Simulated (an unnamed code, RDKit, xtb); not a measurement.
# C4H6F2SeSi: ranking a sample of isomers

Which of a sample of isomers of C4H6F2SeSi is the most stable in the gas at 298.15 K, and what are its properties? The sample is small against all isomers, and the most stable one of this formula need not be in it.

The funnel: GFN2-xTB relaxations, single points with a density functional, relaxations at B3LYP-D3(BJ)/def2-SVP, harmonic vibrations (at GFN2-xTB), and a last energy at a higher level. All values are calculated.

## Step 1: Possible bonding patterns

Isomers were taken from a list of plausible structures; this is a sample, not all of them. That gives 14 candidates.

```csv
label,SMILES,spin
c023,F/C=C1/C[C@H]([SiH2]F)[Se]1,singlet
c067,FC1=CC[Se][SiH2][C@@H]1F,singlet
c074,FC1(F)[SiH2]C=CC[Se]1,singlet
c107,C=C[C@@H]1[Se][C@@H](F)[Si@H]1F,singlet
c120,C#C[Si@H]([Se]C)C(F)F,singlet
c208,F[C@@H]1C=C[C@H](F)[Se][SiH2]1,singlet
c232,F[C@@H]1[Se]C[C@]12[SiH2][C@@H]2F,singlet
c319,F[C@@H]1[Se]C[C@@]12[SiH2][C@@H]2F,singlet
c534,F[C@@H]1C=C[C@@H](F)[Se][SiH2]1,singlet
c578,FC1(F)C=C[SiH2]C[Se]1,singlet
c611,F[Si]1(F)C=CCC[Se]1,singlet
c675,F/C=C1\C[C@H]([SiH2]F)[Se]1,singlet
c839,F[SiH](F)[C@@H]1C=C[Se]C1,singlet
c851,FC1=C[Se]C[Si@H](F)C1,singlet
```

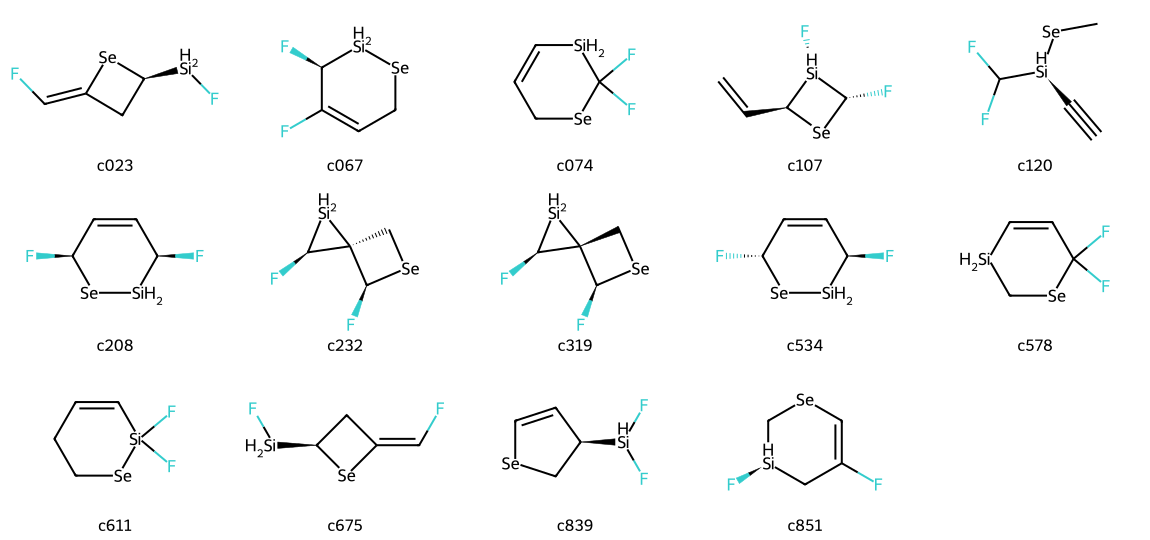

Structural formulas of the candidates.

Candidates are built by distance geometry, with a force field where one applies, in up to four conformers (letters a to d).

## Step 2: Cheap relaxation of all starts

All 22 starts are relaxed the same way. One of them, c675a (taken from a list of plausible isomers, embedded by distance geometry and UFF), in full:

start.xyz

```xyz
14
c675a
C     -0.237853     2.513460    -3.585142
C      0.096837     1.892255    -2.495000
C      0.778513     2.267917    -1.185751
C      0.729685     0.987081    -0.387654
F      0.065616     3.820831    -3.745552
F      3.242017     1.223898     1.047541
Se    -0.108158     0.059256    -1.826637
Si     2.493706     0.258901    -0.054135
H     -0.725847     1.996312    -4.401194
H      0.152019     3.083901    -0.636833
H      1.807686     2.681391    -1.365722
H      0.119837     1.070853     0.475911
H      3.202494     0.206675    -1.416864
H      2.281012    -1.044050     0.428831
```

Command:

```console
$ xtb start.xyz --gfn 2 --opt
```

The program printed, shortened:

```text
* xtb version 6.7.1
[...]
          :  # basis functions                  50          :
[...]
          :  # electrons                        46          :
[...]
          :  Hamiltonian                  GFN2-xTB          :
[...]
          :  net charge                          0          :
          :  unpaired electrons                  0          :
[...]
   *** convergence criteria satisfied after 14 iterations ***
[...]
   *** GEOMETRY OPTIMIZATION CONVERGED AFTER 8 ITERATIONS ***
[...]
   *** convergence criteria satisfied after 3 iterations ***
[...]
         ::                     SUMMARY                     ::
         :::::::::::::::::::::::::::::::::::::::::::::::::::::
         :: total energy             -26.008177152460 Eh    ::
         :: gradient norm              0.000370132107 Eh/a0 ::
         :: HOMO-LUMO gap              2.793878055083 eV    ::
         ::.................................................::
         :: SCC energy               -26.220197806907 Eh    ::
         :: -> isotropic ES            0.038069144970 Eh    ::
         :: -> anisotropic ES          0.000053540941 Eh    ::
         :: -> anisotropic XC          0.001640666474 Eh    ::
         :: -> dispersion             -0.011735620845 Eh    ::
         :: repulsion energy           0.212020654447 Eh    ::
         :: add. restraining           0.000000000000 Eh    ::
         :: total charge               0.000000000000 e     ::
         :::::::::::::::::::::::::::::::::::::::::::::::::::::
[...]
        23        2.0000           -0.3691539             -10.0452 (HOMO)
        24                         -0.2664808              -7.2513 (LUMO)
[...]
     #   Z          covCN         q      C6AA      α(0)
     1   6          2.715     0.097    25.833     8.320
     2   6          2.993     0.008    27.823     8.653
     3   6          4.108    -0.046    21.310     6.557
     4   6          3.788    -0.096    22.351     6.733
     5   9          0.786    -0.219    11.438     3.995
     6   9          0.705    -0.267    11.960     4.083
     7  34          2.309    -0.133   240.243    27.008
     8  14          3.484     0.550   100.004    19.390
     9   1          0.926     0.056     2.244     2.342
    10   1          0.924     0.056     2.242     2.342
    11   1          0.924     0.051     2.302     2.373
    12   1          0.924     0.044     2.394     2.419
    13   1          0.921    -0.049     4.061     3.152
    14   1          0.921    -0.052     4.152     3.187
[...]
     #   Z sym  total        # sym  WBO       # sym  WBO       # sym  WBO
 ---------------------------------------------------------------------------
     1   6      3.872 --     2      1.797     5      0.958     9      0.954
                             7      0.108
     2   6      3.972 --     1      1.797     7      1.058     3      1.022
     3   6      3.995 --     2      1.022     4      1.007    11      0.964
                            10      0.961
     4   6      3.951 --     7      1.020     3      1.007    12      0.968
                             8      0.850
     5   9      1.095 --     1      0.958
     6   9      1.200 --     8      1.102
     7  34      2.293 --     2      1.058     4      1.020     1      0.108
     8  14      3.766 --     6      1.102    13      0.891    14      0.888
                             4      0.850
     9   1      0.997 --     1      0.954
[...]
molecular dipole:
                 x           y           z       tot (Debye)
 q only:        0.332      -0.877       0.369
   full:        0.067      -0.630       0.254       1.734
molecular quadrupole (traceless):
[...]
          | TOTAL ENERGY              -26.008177152460 Eh   |
          | GRADIENT NORM               0.000370132107 Eh/α |
          | HOMO-LUMO GAP               2.793878055083 eV   |
           -------------------------------------------------
[...]
```

## Step 3: The minima found

22 of the 22 relaxations converged. 22 distinct structures remain:

```csv
label,start,SMILES after,spin,energy (kcal/mol)
c611a,drawn,F[Si]1(F)C=CCC[Se]1,singlet,0.0
c839b,drawn,F[SiH](F)[C@@H]1C=C[Se]C1,singlet,9.0
c839a,drawn,F[SiH](F)[C@@H]1C=C[Se]C1,singlet,10.6
c851a,drawn,FC1=C[Se]C[Si@H](F)C1,singlet,53.0
c675a,drawn,F/C=C1\C[C@H]([SiH2]F)[Se]1,singlet,59.7
c023a,drawn,F/C=C1/C[C@H]([SiH2]F)[Se]1,singlet,60.1
c675b,drawn,F/C=C1\C[C@H]([SiH2]F)[Se]1,singlet,60.4
c023b,drawn,F/C=C1/C[C@H]([SiH2]F)[Se]1,singlet,60.8
c534b,drawn,F[C@@H]1C=C[C@@H](F)[Se][SiH2]1,singlet,71.1
c067a,drawn,FC1=CC[Se][SiH2][C@@H]1F,singlet,71.7
c208a,drawn,F[C@@H]1C=C[C@H](F)[Se][SiH2]1,singlet,72.2
c534a,drawn,F[C@@H]1C=C[C@@H](F)[Se][SiH2]1,singlet,73.2
c107a,drawn,C=C[C@@H]1[Se][C@@H](F)[Si@H]1F,singlet,74.8
c107b,drawn,C=C[C@@H]1[Se][C@@H](F)[Si@H]1F,singlet,75.8
c578a,drawn,FC1(F)C=C[SiH2]C[Se]1,singlet,95.3
c074a,drawn,FC1(F)[SiH2]C=CC[Se]1,singlet,96.9
c120a,drawn,C#C[Si@H]([Se]C)C(F)F,singlet,111.9
c120d,drawn,C#C[Si@H]([Se]C)C(F)F,singlet,113.1
c120c,drawn,C#C[Si@H]([Se]C)C(F)F,singlet,113.1
c232a,drawn,F[C@@H]1[Se]C[C@]12[SiH2][C@@H]2F,singlet,114.7
c120b,drawn,C#C[Si@H]([Se]C)C(F)F,singlet,114.8
c319a,drawn,F[C@@H]1[Se]C[C@@]12[SiH2][C@@H]2F,singlet,116.6
```

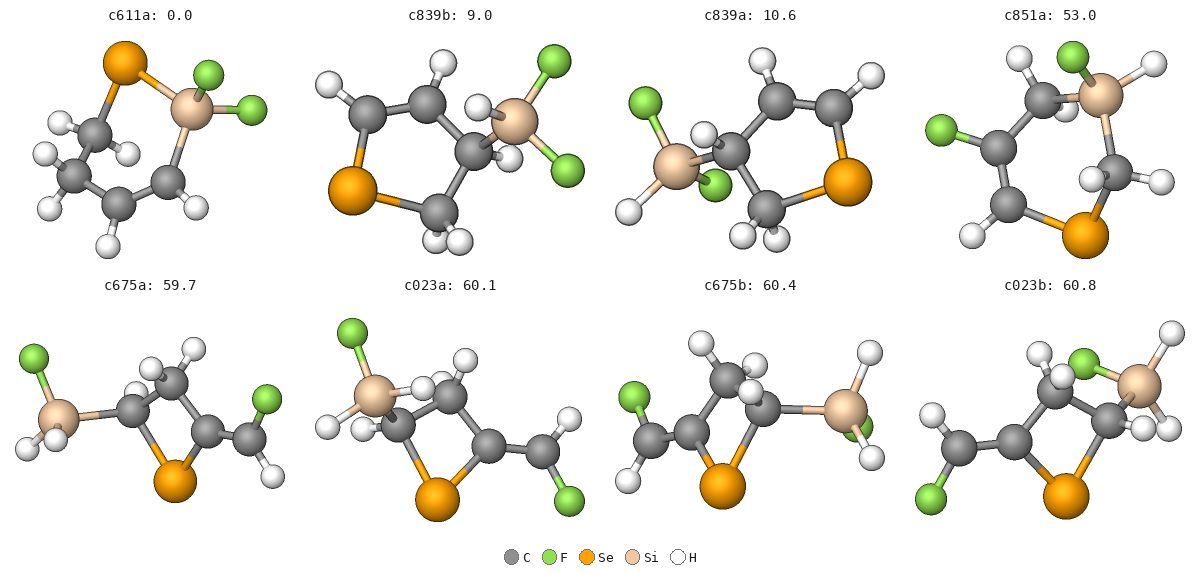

The 8 lowest minima that did not fall apart, with their GFN2-xTB energies in kcal/mol.

## Step 4: Screening with a density functional

A choice of the minima (the low ones first, few conformers of a pattern, up to a cap) and the lowest that fell apart get a single point at r2SCAN-D4/def2-SVP on the tight-binding geometry, and one at HF/STO-3G for comparison. The lowest singlets are also tried as triplets at the same geometry (label ending in t). The first, c611a:

input.yaml

```yaml
crystal:
  periodic: [false, false, false]
  atoms:
    - {symbol: C, position_ang: [0.485966, 1.429745, -2.192514]}
    - {symbol: C, position_ang: [0.695621, 0.218179, -1.688605]}
    - {symbol: C, position_ang: [0.246137, -0.287367, -0.349829]}
    - {symbol: C, position_ang: [-1.075399, 0.261626, 0.165446]}
    - {symbol: F, position_ang: [-1.611205, 3.371215, -2.182091]}
    - {symbol: F, position_ang: [0.518633, 4.136371, -1.227834]}
    - {symbol: Se, position_ang: [-0.997007, 2.161954, 0.746743]}
    - {symbol: Si, position_ang: [-0.386919, 2.820431, -1.303258]}
    - {symbol: H, position_ang: [0.875872, 1.652252, -3.176259]}
    - {symbol: H, position_ang: [1.260655, -0.504064, -2.266662]}
    - {symbol: H, position_ang: [0.152999, -1.375637, -0.410564]}
    - {symbol: H, position_ang: [1.034292, -0.077847, 0.382613]}
    - {symbol: H, position_ang: [-1.853868, 0.189813, -0.594902]}
    - {symbol: H, position_ang: [-1.392321, -0.294468, 1.048539]}
basis:
  gaussian: {orbitals: def2-SVP}
hamiltonian: {xc: {name: r2SCAN}, dispersion: d4}
scf: {lower_state_search: "off"}
```

Command:

```console
$ dft run input.yaml --threads 4 --pin off --max-ram 7830MiB --events-out events.jsonl --progress --plain --runs-dir runs
```

The program printed, shortened:

```text
Warning: RAYON_NUM_THREADS=4 ignored (pool sized by the plan → 4); use --threads N
Functional definition: r2SCAN
  name "r2SCAN"
[...]
1818 factors; their error is unknown
[...]
mean field -82887.23375737 eV, -3046.0496575985 hartree, gradient 7.3e-6 eV, S^2 0.000000; 0 other end points of the search recorded, 0 dependent functions left out
reference -82887.23376772 eV, -3046.0496579786 hartree; 48, 48 occupied and 116, 116 virtual orbitals, 1818 factors
Total energy: -82887.35079051 eV, -3046.0539584871 hartree
Checks for a lower state left out: stability, starts, cluster_reference, orbital_swaps, neighbouring_geometries, increment
```

Run time: 2.8 s. Hardware: 4 threads of Arm Neoverse V2, shared host; peak memory 0.25 GiB.

Relative energies in kcal/mol, each column from its lowest structure that stays in one piece:

```csv
label,SMILES,spin,GFN2-xTB,HF/STO-3G,r2SCAN-D4/def2-SVP
c611a,F[Si]1(F)C=CCC[Se]1,singlet,0.0,0.0,0.0
c839b,F[SiH](F)[C@@H]1C=C[Se]C1,singlet,9.0,25.0,26.3
c839a,F[SiH](F)[C@@H]1C=C[Se]C1,singlet,10.6,24.6,27.4
c851a,FC1=C[Se]C[Si@H](F)C1,singlet,53.0,28.0,60.1
c611at,F[Si]1(F)C=CCC[Se]1,triplet,–,–,91.0
c839bt,F[SiH](F)[C@@H]1C=C[Se]C1,triplet,–,–,104.6
```

## Step 5: Third filter: density-functional geometries

3 candidates are relaxed at B3LYP-D3(BJ)/def2-SVP (chosen among the lowest in one piece, one conformer a pattern). The first, c611a:

Edit input.yaml of step 4 so:

```diff
@@ -18,4 +18,10 @@
 basis:
-  gaussian: {orbitals: def2-SVP}
-hamiltonian: {xc: {name: r2SCAN}, dispersion: d4}
-scf: {lower_state_search: "off"}
+  gaussian:
+    orbitals: def2-SVP
+hamiltonian:
+  xc: {name: B3LYP}
+  dispersion: d3bj
+scf:
+  lower_state_search: off
+relax:
+  f_tol: 0.006
```

Command:

```console
$ dft run input.yaml --threads 4 --pin off --max-ram 7830MiB --events-out events.jsonl --progress --plain --runs-dir runs
```

The program printed, shortened:

```text
Warning: RAYON_NUM_THREADS=4 ignored (pool sized by the plan → 4); use --threads N
[...]
Functional definition: B3LYP
  name "B3LYP"
[...]
1762 factors; integrals over basis functions are off by at most 4.2e-4 eV
[...]
mean field -82894.14895237 eV, -3046.3037863275 hartree, gradient 4.9e-6 eV, S^2 0.000000; 0 other end points of the search recorded, 0 dependent functions left out
[...]
reference -82894.14920909 eV, -3046.3037957615 hartree; 48, 48 occupied and 116, 116 virtual orbitals, 1762 factors
relax step   1: F+E_penalty+E_count = -82894.95662313 eV  Δ(F+E_penalty+E_count) = +0.000e0 eV  max|allowed force component| = 1.069e0 eV/Å  Δτ_max = 0.0000 Å  (17 SCF iters, accepted)
[...]
relax step   3: F+E_penalty+E_count = -82895.03142744 eV  Δ(F+E_penalty+E_count) = -1.399e-2 eV  max|allowed force component| = 8.484e-2 eV/Å  Δτ_max = 0.0499 Å  (20 SCF iters, accepted)
[...]
Atom 5 at     0.458602     4.189551    -1.322813 Å, force    -0.000689     0.000566     0.001180 eV/Å
Atom 6 at    -0.872048     2.200480     0.780826 Å, force     0.001808    -0.003172     0.000193 eV/Å
Atom 7 at    -0.408954     2.821191    -1.334786 Å, force    -0.000178    -0.000576     0.000501 eV/Å
Atom 8 at     0.991516     1.709138    -3.139382 Å, force     0.000965    -0.000384     0.002431 eV/Å
Atom 9 at     1.387983    -0.440711    -2.223254 Å, force    -0.002184     0.001962     0.002433 eV/Å
Atom 10 at     0.001904    -1.400525    -0.543792 Å, force    -0.001008    -0.000661    -0.000497 eV/Å
Atom 11 at     1.010025    -0.295513     0.378978 Å, force     0.000556     0.000006    -0.000036 eV/Å
Atom 12 at    -1.891624     0.250459    -0.531593 Å, force    -0.000217     0.000265    -0.000527 eV/Å
Atom 13 at    -1.380698    -0.227207     1.100162 Å, force     0.001087    -0.000433    -0.000737 eV/Å
Dipole moment:     0.174508    -0.804089     0.037952 e Å
Checks for a lower state left out: stability, starts, cluster_reference, orbital_swaps, neighbouring_geometries, increment
```

Wall time 39 s (4 threads of Arm Neoverse V2, shared host); peak memory 0.5 GiB.

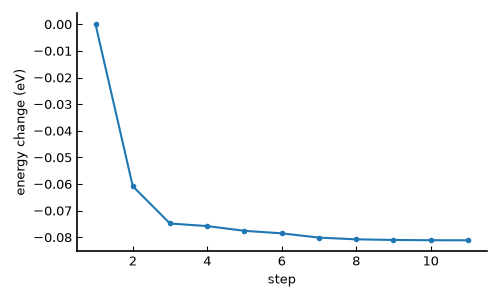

Energy along the run, all evaluated steps.

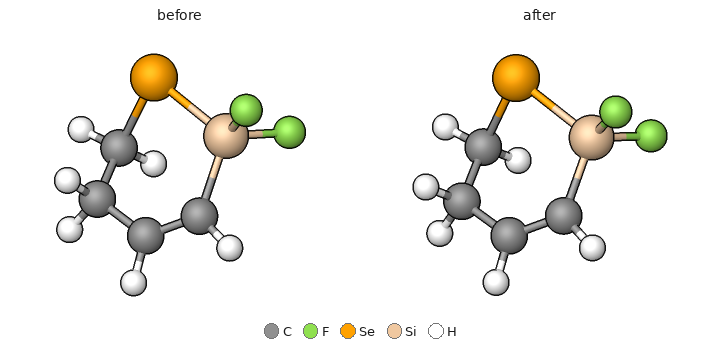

Before and after, at one scale.

After the run. Bond lengths: C1–C2 1.345 Å, C2–C3 1.507 Å, C3–C4 1.522 Å, C4–Se7 2.000 Å, C1–Si8 1.843 Å, F5–Si8 1.623 Å, F6–Si8 1.620 Å, Se7–Si8 2.253 Å, C1–H9 1.098 Å, C2–H10 1.098 Å, C3–H11 1.105 Å, C3–H12 1.107 Å, C4–H13 1.100 Å, C4–H14 1.098 Å. Some angles: C1–C2–C3 127.8°, C2–C1–Si8 125.1°, C2–C3–C4 117.2°, C3–C4–Se7 114.9°, C4–Se7–Si8 90.2°, C1–Si8–F5 110.4°, C1–Si8–F6 110.6°, C1–Si8–Se7 109.3°, F5–Si8–F6 104.0°, F5–Si8–Se7 112.8°.

## Step 6: Ranking at B3LYP-D3(BJ)/def2-SVP

```csv
label,spin,r2SCAN-D4/def2-SVP (kcal/mol),"B3LYP-D3(BJ)/def2-SVP, relaxed (kcal/mol)",time
c611a,singlet,0.0,0.0,39 s
c839b,singlet,26.3,24.8,58 s
c851a,singlet,60.1,58.7,2.1 min
```

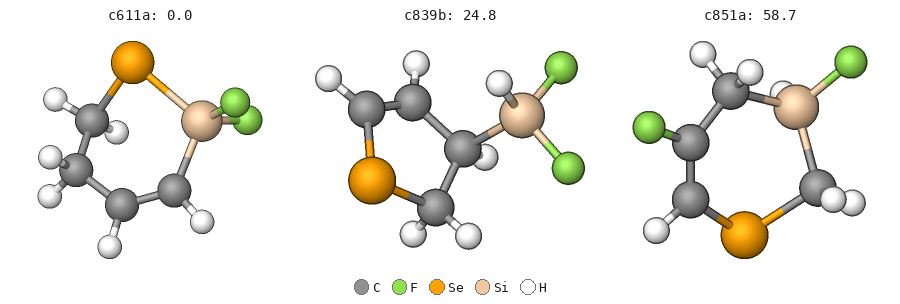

The relaxed structures, with energies at B3LYP-D3(BJ)/def2-SVP in kcal/mol.

## Step 7: Vibrations and thermal terms

The lowest few in one piece go on as finalists. In this search the thermal terms come from GFN2-xTB at its own nearest minimum. The first, c611a:

start.xyz

```xyz
14
c611a
C      0.519802     1.470950    -2.177440
C      0.736485     0.245718    -1.666497
C      0.202961    -0.326367    -0.377911
C     -1.063528     0.298938     0.190120
F     -1.738971     3.206101    -2.181795
F      0.458602     4.189551    -1.322813
Se    -0.872048     2.200480     0.780826
Si    -0.408954     2.821191    -1.334786
H      0.991516     1.709138    -3.139382
H      1.387983    -0.440711    -2.223254
H      0.001904    -1.400525    -0.543792
H      1.010025    -0.295513     0.378978
H     -1.891624     0.250459    -0.531593
H     -1.380698    -0.227207     1.100162
```

Command:

```console
$ xtb start.xyz --gfn 2 --ohess tight
```

The program printed, shortened:

```text
* xtb version 6.7.1
[...]
          :  # basis functions                  50          :
[...]
          :  # electrons                        46          :
[...]
          :  Hamiltonian                  GFN2-xTB          :
[...]
          :  net charge                          0          :
          :  unpaired electrons                  0          :
[...]
   *** convergence criteria satisfied after 14 iterations ***
[...]
   *** GEOMETRY OPTIMIZATION CONVERGED AFTER 17 ITERATIONS ***
[...]
   *** convergence criteria satisfied after 3 iterations ***
[...]
         ::                     SUMMARY                     ::
         :::::::::::::::::::::::::::::::::::::::::::::::::::::
         :: total energy             -26.103310690814 Eh    ::
         :: gradient norm              0.000186162105 Eh/a0 ::
         :: HOMO-LUMO gap              3.199377739970 eV    ::
         ::.................................................::
         :: SCC energy               -26.335189573460 Eh    ::
         :: -> isotropic ES            0.044756961359 Eh    ::
         :: -> anisotropic ES         -0.000589807108 Eh    ::
         :: -> anisotropic XC          0.006564435347 Eh    ::
         :: -> dispersion             -0.012744260381 Eh    ::
         :: repulsion energy           0.231878882646 Eh    ::
         :: add. restraining           0.000000000000 Eh    ::
         :: total charge              -0.000000000000 e     ::
         :::::::::::::::::::::::::::::::::::::::::::::::::::::
[...]
        23        2.0000           -0.3773310             -10.2677 (HOMO)
        24                         -0.2597559              -7.0683 (LUMO)
[...]
molecular dipole:
                 x           y           z       tot (Debye)
 q only:        0.353      -1.421      -0.071
   full:        0.469      -1.710      -0.417       4.630
molecular quadrupole (traceless):
[...]
          | TOTAL ENERGY              -26.103310690814 Eh   |
          | TOTAL ENTHALPY            -25.999338794558 Eh   |
          | TOTAL FREE ENERGY         -26.045045107317 Eh   |
          | GRADIENT NORM               0.000186122723 Eh/α |
[...]
```

## Step 8: Thermal terms of the finalists

As xtb prints them, at 298.15 K, with its own treatment of low modes:

```csv
label,SMILES,spin,lowest mode (cm⁻¹),zero-point (kcal/mol),G − E (kcal/mol)
c611a,F[Si]1(F)C=CCC[Se]1,singlet,35,58.8,36.6
c839b,F[SiH](F)[C@@H]1C=C[Se]C1,singlet,30,56.5,34.0
c851a,FC1=C[Se]C[Si@H](F)C1,singlet,54,55.6,33.1
```

## Step 9: The final energy

Each finalist gets a single point at CCSD(T)/def2-SVP + MP2/def2-TZVPP - MP2/def2-SVP.

c611a, CCSD(T)/def2-SVP:

input.yaml

```yaml
crystal:
  periodic: [false, false, false]
  atoms:
    - {symbol: C, position_ang: [0.519802, 1.470950, -2.177440]}
    - {symbol: C, position_ang: [0.736485, 0.245718, -1.666497]}
    - {symbol: C, position_ang: [0.202961, -0.326367, -0.377911]}
    - {symbol: C, position_ang: [-1.063528, 0.298938, 0.190120]}
    - {symbol: F, position_ang: [-1.738971, 3.206101, -2.181795]}
    - {symbol: F, position_ang: [0.458602, 4.189551, -1.322813]}
    - {symbol: Se, position_ang: [-0.872048, 2.200480, 0.780826]}
    - {symbol: Si, position_ang: [-0.408954, 2.821191, -1.334786]}
    - {symbol: H, position_ang: [0.991516, 1.709138, -3.139382]}
    - {symbol: H, position_ang: [1.387983, -0.440711, -2.223254]}
    - {symbol: H, position_ang: [0.001904, -1.400525, -0.543792]}
    - {symbol: H, position_ang: [1.010025, -0.295513, 0.378978]}
    - {symbol: H, position_ang: [-1.891624, 0.250459, -0.531593]}
    - {symbol: H, position_ang: [-1.380698, -0.227207, 1.100162]}
basis:
  gaussian:
    orbitals: def2-SVP
correlation:
  method: ccsd_t
  frozen_orbitals: {Si: 5, F: 1, H: 0, C: 1, Se: 9}
```

Command:

```console
$ dft run input.yaml --threads 4 --pin off --max-ram 7830MiB --events-out events.jsonl --progress --plain --runs-dir runs
```

The program printed, shortened:

```text
Warning: RAYON_NUM_THREADS=4 ignored (pool sized by the plan → 4); use --threads N
Functional definition: HF
  name "HF"
[...]
1624 factors; integrals over basis functions are off by at most 1.1e-3 eV
[...]
mean field -82779.79307257 eV, -3042.1012852581 hartree, gradient 7.1e-7 eV, S^2 0.000000; 0 other end points of the search recorded, 0 dependent functions left out
20 core orbitals not correlated: weight in the atoms' cores, before any rotation towards them, 1.000 or more for the frozen orbitals, at most 0.000 for the correlated occupied ones
reference -82779.79307257 eV, -3042.1012852581 hartree; 28, 28 occupied and 116, 116 virtual orbitals, 1624 factors
second order -33.44842048 eV of doubles, -0.00000000 eV of singles
cycle   1  -33.74372225 eV  change   -3.0e-1 eV  update   1.3e-1
[...]
cycle   9  -34.72231557 eV  change   -2.4e-5 eV  update   4.1e-5
perturbative correction -1.02385526 eV, -0.0376259867 hartree
Total energy: -82815.53924340 eV, -3043.4149328063 hartree
```

Wall time 80 s (4 threads of Arm Neoverse V2, shared host); peak memory 1.8 GiB.

(Part 1 of 2 ends here.)
